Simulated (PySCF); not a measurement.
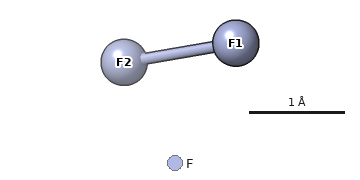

**Figure 1.** The input geometry (ball-and-stick view, seen at a tilt; atoms are numbered from 1 in the order of the input).

**Geometry relaxation, with input and output: F2**

- system: F2
- method: SVWN5/def2-SVP, RKS (PySCF 2.14.0)

The geometry comes from this level: PBE0-D4/def2-TZVP symmetrised. Figures and captions count atoms from 1; the log counts them from 0 in places.

Input file (input.py)
```python
# FF
from pyscf import gto, dft, symm
from pyscf.hessian import thermo
from pyscf.geomopt.geometric_solver import kernel as optimise

mol = gto.M(
    atom='F 0.000000 0.000000 -0.687807; F 0.000000 0.000000 0.687807',
    basis='def2-svp',
    max_memory=1860,
    verbose=3,
)

ks = dft.RKS(mol)
ks.xc = 'svwn'
ks.grids.level = 4
ks.conv_tol = 1e-10
converged, mol_eq = optimise(ks, maxsteps=80)
print('converged:', converged)
print(mol_eq.tostring())

ks.reset(mol_eq)
mol = mol_eq
ks.kernel()
e_final = ks.e_tot
print('E(%s) = %.9f' % ('SVWN5', e_final))
hess = ks.Hessian().kernel()
modes = thermo.harmonic_analysis(mol, hess)
thermo.dump_normal_mode(mol, modes)
symm.geom.TOLERANCE = 1e-3  # for the symmetry number
th = thermo.thermo(ks, modes['freq_au'], 298.15, 101325)
thermo.dump_thermo(mol, th)
```

Hardware: 1 thread of Arm Neoverse V1, 24 GiB of memory available, shared host.

Launched with:
```bash
OMP_NUM_THREADS=1 python input.py
```

Log
```
[file] SyntaxWarning: invalid escape sequence '\W'
  S = {(paw_set(r)[0], bool(re.search(r"spin_orbit\W+true|paw_fr", str((r.get("files") or {}).get("input") or "")) or re.search("(?i)spin.orbit\W+(value\W+)?(true|yes)|value\W+spin-orbit", json.dumps(r.get("inputs"), default=str)))) for r in records}

#|     Arguments passed to driver run_optimizer():      |#
customengine              <pyscf.geomopt.geometric_solver.PySCFEngine object>
maxiter                   80
----------------------------------------------------------
Custom engine selected.
Bonds will be generated from interatomic distances less than 1.20 times sum of covalent radii
Creating artificial bond to isolated atom: 1-2
Creating artificial bond to isolated atom: 2-1
6 internal coordinates being used (instead of 6 Cartesians)
Internal coordinate system (atoms numbered from 1):
Distance 1-2
Translation-X 1-2
Translation-Y 1-2
Translation-Z 1-2
Rotation-A 1-2
Rotation-B 1-2
Rotation-C 1-2
<class 'geometric.internal.Distance'> : 1
<class 'geometric.internal.TranslationX'> : 1
<class 'geometric.internal.TranslationY'> : 1
<class 'geometric.internal.TranslationZ'> : 1
<class 'geometric.internal.RotationA'> : 1
<class 'geometric.internal.RotationB'> : 1
<class 'geometric.internal.RotationC'> : 1
> ===== Optimization Info: ====
> Job type: Energy minimization
> Maximum number of optimization cycles: 80
> Initial / maximum trust radius (Angstrom): 0.100 / 0.300
> Convergence Criteria:
> Will converge when all 5 criteria are reached:
>  |Delta-E| < 1.00e-06
>  RMS-Grad  < 3.00e-04
>  Max-Grad  < 4.50e-04
>  RMS-Disp  < 1.20e-03
>  Max-Disp  < 1.80e-03
> === End Optimization Info ===

Geometry optimization cycle 1
Cartesian coordinates (Angstrom)
 Atom        New coordinates             dX        dY        dZ
   F   0.000000   0.000000  -0.687807    0.000000  0.000000  0.000000
   F   0.000000   0.000000   0.687807    0.000000  0.000000  0.000000

WARN: Mole.unit (angstrom) is changed to Bohr

converged SCF energy = -198.082004688855
--------------- RKS_Scanner gradients ---------------
         x                y                z
0 F     0.0000000000    -0.0000000000     0.0034175774
1 F     0.0000000000     0.0000000000    -0.0034175774
----------------------------------------------
cycle 1: E = -198.082004689  dE = -198.082  norm(grad) = 0.00483318
Step    0 : Gradient = 3.418e-03/3.418e-03 (rms/max) Energy = -198.0820046889
Hessian Eigenvalues: 5.00000e-02 5.00000e-02 5.00000e-02 ... 5.00000e-02 5.00000e-02 1.00000e-01

Geometry optimization cycle 2
Cartesian coordinates (Angstrom)
 Atom        New coordinates             dX        dY        dZ
   F  -0.000000   0.000000  -0.696850   -0.000000  0.000000 -0.009043
   F  -0.000000  -0.000000   0.696850   -0.000000 -0.000000  0.009043
converged SCF energy = -198.081886478525
--------------- RKS_Scanner gradients ---------------
         x                y                z
0 F     0.0000000000     0.0000000000    -0.0100803578
1 F     0.0000000000     0.0000000000     0.0100803578
----------------------------------------------
cycle 2: E = -198.081886479  dE = 0.00011821  norm(grad) = 0.0142558
Step    1 : Displace = 9.043e-03/9.043e-03 (rms/max) Trust = 1.000e-01 (=) Grad = 1.008e-02/1.008e-02 (rms/max) E (change) = -198.0818864785 (+1.182e-04) Quality = -2.024
Rejecting step - quality is lower than -1.0
Hessian Eigenvalues: 5.00000e-02 5.00000e-02 5.00000e-02 ... 5.00000e-02 5.00000e-02 1.00000e-01

Geometry optimization cycle 3
Cartesian coordinates (Angstrom)
 Atom        New coordinates             dX        dY        dZ
   F  -0.000000   0.000000  -0.692328    0.000000 -0.000000  0.004521
   F  -0.000000  -0.000000   0.692328    0.000000  0.000000 -0.004521
converged SCF energy = -198.082003233682
--------------- RKS_Scanner gradients ---------------
         x                y                z
0 F    -0.0000000000    -0.0000000000    -0.0035212830
1 F    -0.0000000000    -0.0000000000     0.0035212830
----------------------------------------------
cycle 3: E = -198.082003234  dE = -0.000116755  norm(grad) = 0.00497985
Step    2 : Displace = 4.521e-03/4.521e-03 (rms/max) Trust = 4.521e-03 (x) Grad = 3.521e-03/3.521e-03 (rms/max) E (change) = -198.0820032337 (+1.455e-06) Quality = -0.033
Hessian Eigenvalues: 5.00000e-02 5.00000e-02 5.00000e-02 ... 5.00000e-02 5.00000e-02 4.06069e-01

Geometry optimization cycle 4
Cartesian coordinates (Angstrom)
 Atom        New coordinates             dX        dY        dZ
   F   0.000000   0.000000  -0.690034    0.000000  0.000000  0.002294
   F  -0.000000   0.000000   0.690034   -0.000000  0.000000 -0.002294
converged SCF energy = -198.082018791196
--------------- RKS_Scanner gradients ---------------
         x                y                z
0 F     0.0000000000    -0.0000000000    -0.0000485151
1 F     0.0000000000     0.0000000000     0.0000485151
----------------------------------------------
cycle 4: E = -198.082018791  dE = -1.55575e-05  norm(grad) = 6.86107e-05
Step    3 : Displace = 2.294e-03/2.294e-03 (rms/max) Trust = 2.261e-03 (-) Grad = 4.852e-05/4.852e-05 (rms/max) E (change) = -198.0820187912 (-1.556e-05) Quality = 1.019
Hessian Eigenvalues: 5.00000e-02 5.00000e-02 5.00000e-02 ... 5.00000e-02 5.00000e-02 4.00474e-01

Geometry optimization cycle 5
Cartesian coordinates (Angstrom)
 Atom        New coordinates             dX        dY        dZ
   F  -0.000000   0.000000  -0.690002   -0.000000  0.000000  0.000032
   F  -0.000000  -0.000000   0.690002   -0.000000 -0.000000 -0.000032
converged SCF energy = -198.082018794208
--------------- RKS_Scanner gradients ---------------
         x                y                z
0 F     0.0000000000    -0.0000000000     0.0000007088
1 F     0.0000000000     0.0000000000    -0.0000007088
----------------------------------------------
cycle 5: E = -198.082018794  dE = -3.01256e-09  norm(grad) = 1.00236e-06
```

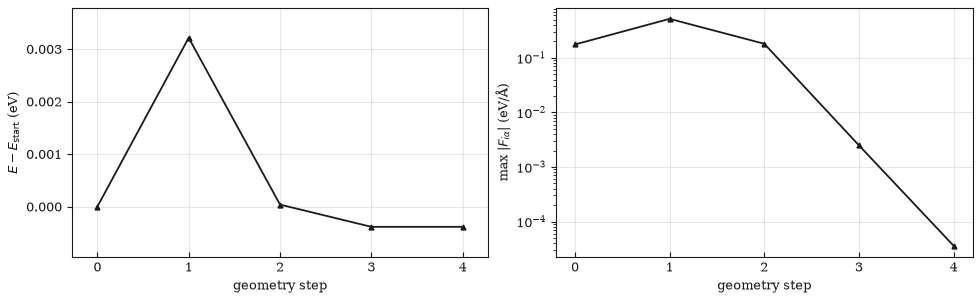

**Figure 2.** Progress of the relaxation, step by step (steps are counted from 0). The atoms keep their places after the best rigid fit (all moves are under 0.005 Å). Distances before and after: F1–F2 1.376 → 1.380 Å. The energy falls by next to nothing (0.0 eV) in 4 geometry steps. Largest force component: 0.18 eV/Å at the start, under 0.0001 eV/Å at the end. (Atoms are counted from 1 in the order of the input.)

```
Step    4 : Displace = 3.205e-05/3.205e-05 (rms/max) Trust = 3.197e-03 (+) Grad = 7.088e-07/7.088e-07 (rms/max) E (change) = -198.0820187942 (-3.013e-09) Quality = 1.025
Hessian Eigenvalues: 5.00000e-02 5.00000e-02 5.00000e-02 ... 5.00000e-02 5.00000e-02 4.00474e-01
Converged! =D

converged: True
F          -0.00000000        0.00000000       -0.69000179
F          -0.00000000       -0.00000000        0.69000179
converged SCF energy = -198.082018794208
E(SVWN5) = -198.082018794
Mode                                 0
Irrep
Freq [cm^-1]                     1063.2186
Reduced mass [au]                  18.9984
Force const [Dyne/A]               12.6536
Char temp [K]                    1529.7349
Normal mode                   x     y     z
       0   F                 0.00  0.00 -0.16
       1   F                -0.00 -0.00  0.16
temperature 298.1500 [K]
pressure 101325.00 [Pa]
Rotational constants [GHz] inf 27.93635 27.93635
Symmetry number 2
Zero-point energy (ZPE) 0.00242 [Eh]   6359.460 [J/mol]
                           tot       elec      trans        rot        vib
Entropy [J/mol/K]       201.900      0.000    154.112     47.486      0.303
Cv [J/mol/K]             22.096      0.000     12.472      8.314      1.309
Cp [J/mol/K]             30.410      0.000     20.786      8.314      1.309
Internal energy [J/mol]                      3718.434   2478.956   6435.102
Internal energy [Eh]   -198.07721  -198.08202
Enthalpy [J/mol]                             6197.391   2478.956   6435.102
Enthalpy [Eh]          -198.07626
Gibbs free energy [J/mol]                  -39750.989 -11678.939   6344.760
Gibbs free energy [Eh] -198.09919
```

Trajectory as extended XYZ (Å, eV, eV/Å), 5 frames, from step=0 to step=4
```
2
Properties=species:S:1:pos:R:3:forces:R:3 step=0 energy=-5390.08594
F     0.0000    0.0000   -0.6878    0.0000   0.0000  -0.1757
F     0.0000    0.0000    0.6878    0.0000   0.0000   0.1757
2
Properties=species:S:1:pos:R:3:forces:R:3 step=1 energy=-5390.08272
F     0.0000    0.0000   -0.6968    0.0000   0.0000   0.5184
F     0.0000    0.0000    0.6968    0.0000   0.0000  -0.5184
2
Properties=species:S:1:pos:R:3:forces:R:3 step=2 energy=-5390.08590
F     0.0000    0.0000   -0.6923    0.0000   0.0000   0.1811
F     0.0000    0.0000    0.6923    0.0000   0.0000  -0.1811
2
Properties=species:S:1:pos:R:3:forces:R:3 step=3 energy=-5390.08632
F     0.0000    0.0000   -0.6900    0.0000   0.0000   0.0025
F     0.0000    0.0000    0.6900    0.0000   0.0000  -0.0025
2
Properties=species:S:1:pos:R:3:forces:R:3 step=4 energy=-5390.08632
F     0.0000    0.0000   -0.6900    0.0000   0.0000   0.0000
F     0.0000    0.0000    0.6900    0.0000   0.0000   0.0000
```

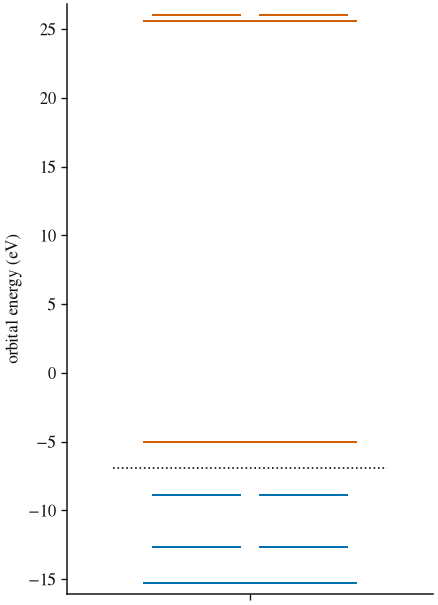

**Figure 3.** Orbital energies near the frontier; the dotted line parts filled from empty levels, and levels within 0.02 eV of each other stand side by side. Highest filled −8.89 eV, lowest empty −5.01 eV, 3.88 eV apart.

Results in brief

| quantity | value |
| --- | --- |
| outcome | converged |
| total energy | −198.082019 hartree |
| basis functions | 28 |
| HOMO | −8.89 eV |
| LUMO | −5.01 eV |
| zero-point energy | 0.002422 hartree |
| dipole moment | 0.00 D |
| wavenumbers, lowest and highest | 1063 cm⁻¹ |
| wall time | 5.7 s |
| peak memory | 0.28 GiB |
